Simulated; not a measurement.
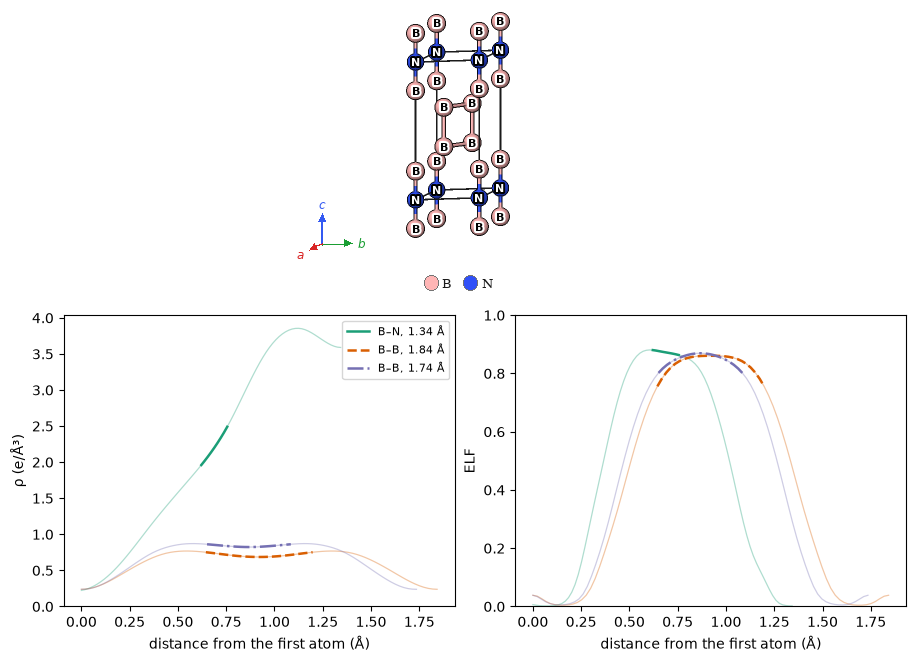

The picture shows: B6N. Valence electron density and ELF along straight lines between neighbouring atoms. Thin, pale parts lie inside the atomic spheres. The structure is drawn too.

Space group P6/mmm; a generated structure, not necessarily the stable one; computed without spin polarisation.

Theory: DFT PBE, scalar-relativistic, plane waves, PAW.

The density is the valence pseudo-density of a PAW calculation; it isn't the true density close to the nuclei.

Compare the contacts.

B–N (1.34 Å): ρ is about 2.1 e/Å³ halfway; the ELF peaks at about 0.90 between the atoms.
B–B (1.84 Å): ρ is about 0.69 e/Å³ halfway; the ELF peaks at about 0.85 between the atoms.
B–B (1.74 Å): ρ at the midpoint is about 0.82 e/Å³; the ELF peaks at about 0.85 between the atoms.

Timing: the PBE single point behind this (7 atoms in its input) took 3.3 min (wall time) on one thread of Intel Xeon at 2.5 GHz (Skylake/Cascade Lake), with a peak memory of 0.41 GiB. The host was shared, and the program was a development build.
